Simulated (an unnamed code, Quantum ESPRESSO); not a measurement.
# Band edges of Cl-SnSn-Cl chair, 1 layer under strain, part 2 of 2

Wanted: deformation of the bands of Cl-SnSn-Cl chair, 1 layer, driven from Python.

Quantum ESPRESSO 7.5; plane-wave DFT, PBE, GBRV ultrasoft pseudopotentials; geometry by the unnamed code with PAW datasets.

So far: Starting point; Geometry from the unnamed code.

### Step 3. The script

Under ESM bc1 levels count from the vacuum, or from the mean of the two vacuum levels where the sheet has a dipole, so band edges at unlike strains can be compared.

Level of this step: plane-wave DFT, PBE, GBRV ultrasoft pseudopotentials (Quantum ESPRESSO 7.5).

run.py reads:

```python
import json
import numpy as np
from ase import Atoms
from ase.calculators.espresso import Espresso, EspressoProfile

profile = EspressoProfile(command='mpirun -n 4 pw.x -nk 4', pseudo_dir='../pseudo')
pseudopotentials = {'Cl': 'cl_pbe_v1.4.uspp.F.UPF', 'Sn': 'sn_pbe_v1.4.uspp.F.UPF'}
system = {'ecutwfc': 40, 'ecutrho': 200, 'occupations': 'smearing', 'smearing': 'fd', 'degauss': 0.002}


def calculator(name, kpts, **extra):
    data = dict(control=dict(tprnfor=True, verbosity='high', disk_io='none'),
                system=system | extra,
                electrons=dict(conv_thr=1e-09, mixing_beta=0.4, mixing_mode='plain',
                               electron_maxstep=100))
    return Espresso(profile=profile, directory=name, pseudopotentials=pseudopotentials, kpts=kpts, input_data=data)


def centre(atoms):
    z = atoms.positions[:, 2]
    atoms.positions[:, 2] -= (z.max() + z.min()) / 2  # ESM wants the slab about z = 0
    return atoms

sheet = Atoms(
    ['Cl', 'Sn', 'Sn', 'Cl'],
    scaled_positions=[
        [0.6666666667, 0.3333333333, 0.3695050002],
        [0.6666666667, 0.3333333333, 0.4841139456],
        [0.3333333333, 0.6666666667, 0.5158860474],
        [0.3333333333, 0.6666666667, 0.6304950068]],
    cell=[
        [4.950873869299, 0.000000000000, 0.000000000000],
        [-2.475436934649, 4.287582541745, 0.000000000000],
        [0.000000000000, 0.000000000000, 20.746666666700]],
    pbc=True)

rows = []
for strain in [-0.03, -0.015, 0.0, 0.015, 0.03]:
    atoms = sheet.copy()
    atoms.set_cell(sheet.cell.array * [[1 + strain], [1 + strain], [1]], scale_atoms=True)
    atoms = centre(atoms)
    atoms.calc = calculator(f's{strain:+.3f}', (12, 12, 1), assume_isolated='esm', esm_bc='bc1', nbnd=25)
    energy = atoms.get_potential_energy()
    levels = np.array([atoms.calc.get_eigenvalues(kpt=i) for i in range(len(atoms.calc.get_ibz_k_points()))])
    top, bottom = levels[:, 20].max(), levels[:, 21].min()
    direct = (levels[:, 21] - levels[:, 20]).min()
    rows.append([strain, energy, top, bottom, direct])
    print(f'strain {strain:+.3f}: E = {energy:.5f} eV, valence top {top:.3f}, conduction bottom {bottom:.3f}, '
          f'gap {bottom - top:.3f}, least direct gap {direct:.3f} eV')

x, energy, top, bottom, direct = np.array(rows).T
area = np.linalg.norm(np.cross(*sheet.cell[:2]))
stiffness = np.polyfit(x, energy, 2)[0] / area * 16.0218  # C11 + C12, heights clamped
print(f'valence and conduction edges move by {np.polyfit(x, top, 1)[0]:.2f} and {np.polyfit(x, bottom, 1)[0]:.2f} eV per unit biaxial strain')
print(f'C11 + C12 with clamped heights: {stiffness:.1f} N/m')
json.dump(dict(rows=rows, stiffness=stiffness), open('result.json', 'w'))
```

Launch:

```bash
$ OMP_NUM_THREADS=1 python run.py
```

The log of the run:

```text
strain -0.030: E = -5241.32542 eV, valence top -6.468, conduction bottom -6.468, gap 0.000, least direct gap 0.000 eV
strain -0.015: E = -5241.35243 eV, valence top -6.455, conduction bottom -6.455, gap 0.000, least direct gap 0.000 eV
strain +0.000: E = -5241.35839 eV, valence top -6.437, conduction bottom -6.437, gap 0.000, least direct gap 0.000 eV
strain +0.015: E = -5241.34674 eV, valence top -6.412, conduction bottom -6.412, gap 0.000, least direct gap 0.000 eV
strain +0.030: E = -5241.32039 eV, valence top -6.384, conduction bottom -6.384, gap 0.000, least direct gap 0.000 eV
valence and conduction edges move by 1.40 and 1.40 eV per unit biaxial strain
C11 + C12 with clamped heights: 29.8 N/m
```

The input that ASE wrote for the first run, and its log:

```
&CONTROL
   verbosity        = 'high'
   tprnfor          = .true.
   disk_io          = 'none'
   pseudo_dir       = '../pseudo'
/
&SYSTEM
   nbnd             = 25
   ecutwfc          = 40
   ecutrho          = 200
   occupations      = 'smearing'
   degauss          = 0.002
   smearing         = 'fd'
   assume_isolated  = 'esm'
   esm_bc           = 'bc1'
   ntyp             = 2
   nat              = 4
   ibrav            = 0
/
&ELECTRONS
   electron_maxstep = 100
   conv_thr         = 1e-09
   mixing_mode      = 'plain'
   mixing_beta      = 0.4
/
&IONS
/
&CELL
/
&FCP
/
&RISM
/
ATOMIC_SPECIES
Cl 35.45 cl_pbe_v1.4.uspp.F.UPF
Sn 118.71 sn_pbe_v1.4.uspp.F.UPF

K_POINTS automatic
12 12 1  0 0 0

CELL_PARAMETERS angstrom
4.80234765322003 0.00000000000000 0.00000000000000
-2.40117382660953 4.15895506549265 0.00000000000000
0.00000000000000 0.00000000000000 20.74666666670000

ATOMIC_POSITIONS angstrom
Cl 2.4011738269 1.3863183550 -2.7073363351  
Sn 2.4011738269 1.3863183550 -0.3295827479  
Sn -0.0000000002 2.7726367105 0.3295824574  
Cl -0.0000000002 2.7726367105 2.7073363351
```

```text
Program PWSCF v.7.5 starts
[citation notice left out]

     Parallel version (MPI & OpenMP), running on       4 processor cores
     Number of MPI processes:                 4
     Threads/MPI process:                     1

     MPI processes distributed on     1 nodes
[... 1 line left out ...]

Warning: card &CELL ignored
Warning: card &FCP ignored
Warning: card &RISM ignored

     Current dimensions of program PWSCF are:
     Max number of different atomic species (ntypx) = 10
     Max number of k-points (npk) =  40000
     Max angular momentum in pseudopotentials (lmaxx) =  4
     Message from routine setup:
     using ibrav=0 with symmetry is DISCOURAGED, use correct ibrav instead

     K-points division:     npool     =       4
     Subspace diagonalization in iterative solution of the eigenvalue problem:
     a serial algorithm will be used

     G-vector sticks info
     --------------------
     sticks:   dense  smooth     PW     G-vecs:    dense   smooth      PW
     Sum        1135     913    253               133575    95605   14725

     Using Slab Decomposition

     bravais-lattice index     =            0
     lattice parameter (alat)  =       9.0751  a.u.
     unit-cell volume          =    2796.2935 (a.u.)^3
     number of atoms/cell      =            4
     number of atomic types    =            2
     number of electrons       =        42.00
     number of Kohn-Sham states=           25
     kinetic-energy cutoff     =      40.0000  Ry
     charge density cutoff     =     200.0000  Ry
     scf convergence threshold =      1.0E-09
     mixing beta               =       0.4000
     number of iterations used =            8  plain     mixing
     Exchange-correlation=  SLA  PW   PBX  PBC
                           (   1   4   3   4   0   0   0)

     Effective Screening Medium Method
     =================================
     Boundary Conditions: Vacuum-Slab-Vacuum
     total charge in unit cell        =   0.0000
     grid points for fit at edges     =        4

[... 10 lines left out ...]
     PseudoPot. # 1 for Cl read from file:
     ../pseudo/cl_pbe_v1.4.uspp.F.UPF
     Pseudo is Ultrasoft + core correction, Zval =  7.0
     Generated by new atomic code, or converted to UPF format
     Using radial grid of  909 points,  6 beta functions with:
                l(1) =   0
                l(2) =   0
                l(3) =   1
                l(4) =   1
                l(5) =   2
                l(6) =   2
     Q(r) pseudized with  8 coefficients,  rinner =    1.300   1.300   1.300
                                                       1.300   1.300

     PseudoPot. # 2 for Sn read from file:
     ../pseudo/sn_pbe_v1.4.uspp.F.UPF
     Pseudo is Ultrasoft + core correction, Zval = 14.0
     Generated by new atomic code, or converted to UPF format
     Using radial grid of  891 points,  6 beta functions with:
                l(1) =   0
[... 782 lines left out ...]
     estimated scf accuracy    <          2.3E-10 Ry
     smearing contrib. (-TS)   =      -0.00005955 Ry
     internal energy E=F+TS    =    -385.23028750 Ry

     The total energy is F=E-TS. E is the sum of the following terms:
     one-electron contribution =     907.95885583 Ry
     hartree contribution      =    -449.69212865 Ry
     xc contribution           =    -104.81778063 Ry
     ewald contribution        =    -738.67923405 Ry

     convergence has been achieved in  26 iterations

     negative rho (up, down):  2.729E-02 0.000E+00

     Forces acting on atoms (cartesian axes, Ry/au):

     atom    1 type  1   force =     0.00000000    0.00000000    0.00084322
     atom    2 type  2   force =     0.00000000   -0.00000000   -0.00858794
     atom    3 type  2   force =     0.00000000    0.00000000    0.00858794
     atom    4 type  1   force =     0.00000000   -0.00000000   -0.00084322
     The non-local contrib.  to forces
     atom    1 type  1   force =     0.00000000    0.00000000    0.27384663
     atom    2 type  2   force =     0.00000000   -0.00000000   -0.22700147
     atom    3 type  2   force =     0.00000000    0.00000000    0.22700147
     atom    4 type  1   force =     0.00000000   -0.00000000   -0.27384663
     The ionic contribution  to forces
     atom    1 type  1   force =    -0.00000000    0.00000000  -45.81823420
     atom    2 type  2   force =    -0.00000000    0.00000000  -10.62003591
     atom    3 type  2   force =     0.00000000   -0.00000000   10.62003720
     atom    4 type  1   force =     0.00000000   -0.00000000   45.81823290
     The local contribution  to forces
     atom    1 type  1   force =    -0.00000001    0.00000000   45.55117264
     atom    2 type  2   force =    -0.00000005    0.00000003   10.83670384
     atom    3 type  2   force =     0.00000003   -0.00000003  -10.83664621
     atom    4 type  1   force =     0.00000000   -0.00000000  -45.55117244
     The core correction contribution to forces
     atom    1 type  1   force =     0.00000000   -0.00000000   -0.00596958
     atom    2 type  2   force =    -0.00000000    0.00000000    0.00182970
     atom    3 type  2   force =     0.00000000   -0.00000000   -0.00182517
     atom    4 type  1   force =    -0.00000000    0.00000000    0.00596958
     The Hubbard contrib.    to forces
     atom    1 type  1   force =     0.00000000    0.00000000    0.00000000
     atom    2 type  2   force =     0.00000000    0.00000000    0.00000000
     atom    3 type  2   force =     0.00000000    0.00000000    0.00000000
     atom    4 type  1   force =     0.00000000    0.00000000    0.00000000
     The SCF correction term to forces
     atom    1 type  1   force =     0.00000000    0.00000000    0.00002718
     atom    2 type  2   force =     0.00000000   -0.00000000   -0.00005236
     atom    3 type  2   force =     0.00000000    0.00000000    0.00005236
     atom    4 type  1   force =     0.00000000   -0.00000000   -0.00002718

     Total force =     0.012204     Total SCF correction =     0.000083
     Message from routine punch:
     Nothing written, as per user request (disk_io='none')

[... 1 line left out ...]

[... 1 line left out ...]

[... 1 line left out ...]

[... 3 lines left out ...]

[... 1 line left out ...]

[... 2 lines left out ...]

[... 1 line left out ...]

[... 1 line left out ...]

=------------------------------------------------------------------------------=
   JOB DONE.
=------------------------------------------------------------------------------=
```

This step gave:

- biaxial stiffness: 29.79 N/m

The band edge from the vacuum level by biaxial strain:

```tsv
biaxial strain (%)	valence top (eV)	conduction bottom (eV)
-3.00	-6.47	-6.47
-1.50	-6.46	-6.46
0.00	-6.44	-6.44
1.50	-6.41	-6.41
3.00	-6.38	-6.38
```

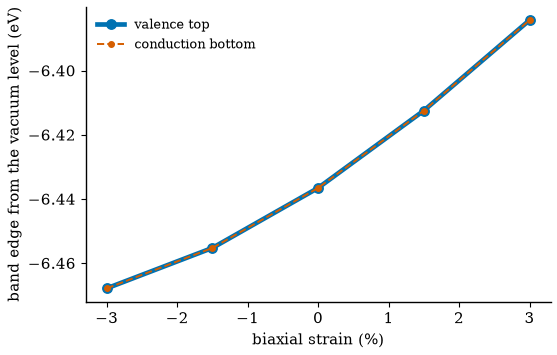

Band edge from the vacuum level against biaxial strain.

Gap against biaxial strain:

```tsv
biaxial strain (%)	on the mesh (eV)	least direct (eV)
-3.00	0	0
-1.50	0	0
0.00	0	0
1.50	0	0
3.00	0	0
```

The energy over the lowest by biaxial strain:

```tsv
biaxial strain (%)	energy over the lowest (meV)
-3.00	33.0
-1.50	5.96
0.00	0
1.50	11.7
3.00	38.0
```

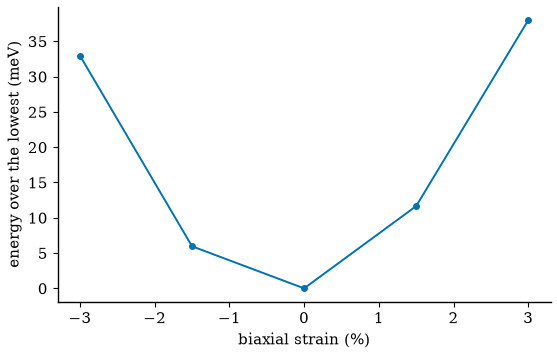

Energy over the lowest, plotted against biaxial strain.

### Step 4. Running the series: LDA, GBRV ultrasoft

Level of this step: plane-wave DFT, LDA, GBRV ultrasoft pseudopotentials (Quantum ESPRESSO 7.5).

run.py, as its differences from the input of step 3:

```diff
@@ -6,3 +6,3 @@
 profile = EspressoProfile(command='mpirun -n 4 pw.x -nk 4', pseudo_dir='../pseudo')
-pseudopotentials = {'Cl': 'cl_pbe_v1.4.uspp.F.UPF', 'Sn': 'sn_pbe_v1.4.uspp.F.UPF'}
+pseudopotentials = {'Cl': 'cl_lda_v1.4.uspp.F.UPF', 'Sn': 'sn_lda_v1.4.uspp.F.UPF'}
 system = {'ecutwfc': 40, 'ecutrho': 200, 'occupations': 'smearing', 'smearing': 'fd', 'degauss': 0.002}
```

Launch:

```bash
$ OMP_NUM_THREADS=1 python run.py
```

The log of the run:

```text
strain -0.030: E = -5231.22658 eV, valence top -6.640, conduction bottom -6.640, gap 0.000, least direct gap 0.000 eV
strain -0.015: E = -5231.20257 eV, valence top -6.627, conduction bottom -6.627, gap 0.000, least direct gap 0.000 eV
strain +0.000: E = -5231.16104 eV, valence top -6.609, conduction bottom -6.609, gap 0.000, least direct gap 0.000 eV
strain +0.015: E = -5231.10520 eV, valence top -6.585, conduction bottom -6.585, gap 0.000, least direct gap 0.000 eV
strain +0.030: E = -5231.03774 eV, valence top -6.557, conduction bottom -6.557, gap 0.000, least direct gap 0.000 eV
valence and conduction edges move by 1.39 and 1.39 eV per unit biaxial strain
C11 + C12 with clamped heights: 24.3 N/m
```

This step gave:

| Property | Result |
| --- | --- |
| biaxial stiffness | 24.25 N/m |

Band edge from the vacuum level against biaxial strain:

```tsv
biaxial strain (%)	valence top (eV)	conduction bottom (eV)
-3.00	-6.64	-6.64
-1.50	-6.63	-6.63
0.00	-6.61	-6.61
1.50	-6.58	-6.58
3.00	-6.56	-6.56
```

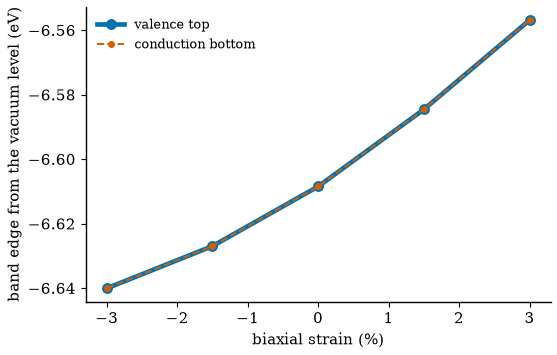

Band edge from the vacuum level, plotted against biaxial strain.

Gap against biaxial strain:

```tsv
biaxial strain (%)	on the mesh (eV)	least direct (eV)
-3.00	0	0
-1.50	0	0
0.00	0	0
1.50	0	0
3.00	0	0
```

Energy over the lowest against biaxial strain:

```tsv
biaxial strain (%)	energy over the lowest (meV)
-3.00	0
-1.50	24.0
0.00	65.5
1.50	121
3.00	189
```

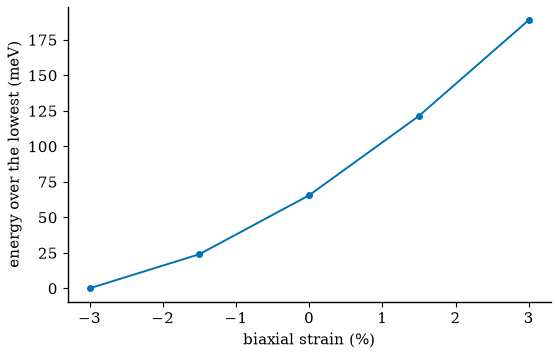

Energy over the lowest, plotted against biaxial strain.

### Step 5. A check by hand

Under equal strain ε in the plane, E = A (C11 + C12) ε². From the points at ±1.5 %: d²E/dε² = (5.96 + 11.65 − 2 × 0.00) meV / 0.015² = 78 eV, and 78/(2 × 21.227 Å²) × 16.02 = 30 N/m.

### Step 6. Summary of results

* C11 + C12, heights clamped, PBE, GBRV ultrasoft: 30 N/m
* C11 + C12, heights clamped, LDA, GBRV ultrasoft: 24 N/m

**Reading.** The sheet's biaxial stiffness comes to 30 N/m (PBE, GBRV ultrasoft). Valence and conduction bands touch at every strain; there is no gap. Heights are clamped under strain, which makes a sheet with several atomic planes too stiff. Zero strain is the PBE cell; under LDA the energy is lowest at or beyond the end of the range, so its stiffness is taken away from its own minimum. Semilocal gaps are too small. Spin-orbit coupling is left out; depending on the atoms that carry the levels of interest, it can split and shift them by tens to hundreds of meV.

[Logs are printed without paths, hosts, clocks, repeated set-up lines and the standing remarks that a program may print on its own settings, such as how far it seeks lower states.]

[Hosts, paths, dates, database ids (printed as entryN), source tags and the programs' standing remarks are cut or masked in the printed files.]

[Maps of the electrostatic potential energy from the unnamed code leave out the sawtooth potential of an applied field or a dipole correction, so their vacuum need not be flat; planar profiles and work functions include it.]
